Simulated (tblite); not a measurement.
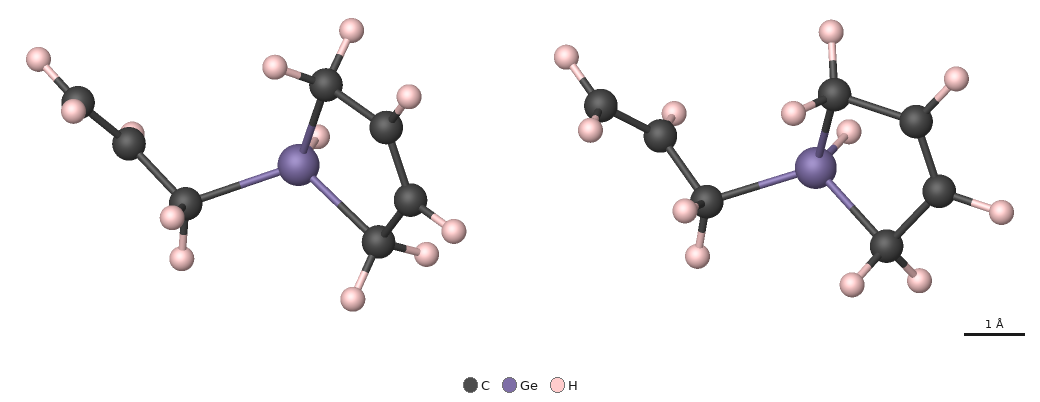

Two geometries of C$_{7}$H$_{12}$Ge, drawn at one scale. One is the start of a relaxation, the other its converged end. Style: ball-and-stick. Shown from a free direction.

These are results of GFN2-xTB geometry optimisation, gas phase (tblite), not measurements. 

> Which of the two is the end point?

The left one is the relaxed one. The energy falls by 0.669 eV in 93 geometry steps. An H atom moves most after the best rigid fit: 0.89 Å. By element the largest moves are H 0.89 Å, C 0.36 Å, Ge 0.16 Å. Some distances before and after: C–Ge 1.919 → 2.006 Å, C–Ge 1.942 → 1.996 Å, C–H 1.133 → 1.082 Å, C–C 1.276 → 1.323 Å. Among the angles between lasting bonds that change: H–C–H 116.8° → 106.7°, Ge–C–H 105.4° → 113.0°, C–C–C 117.6° → 124.7°. Among other motions, torsion angles change about C–Ge by about 35°, C–Ge by about 35°, C–C by about 30°. The run took 0.57 s on 1 thread of Arm Neoverse V2 (shared host).
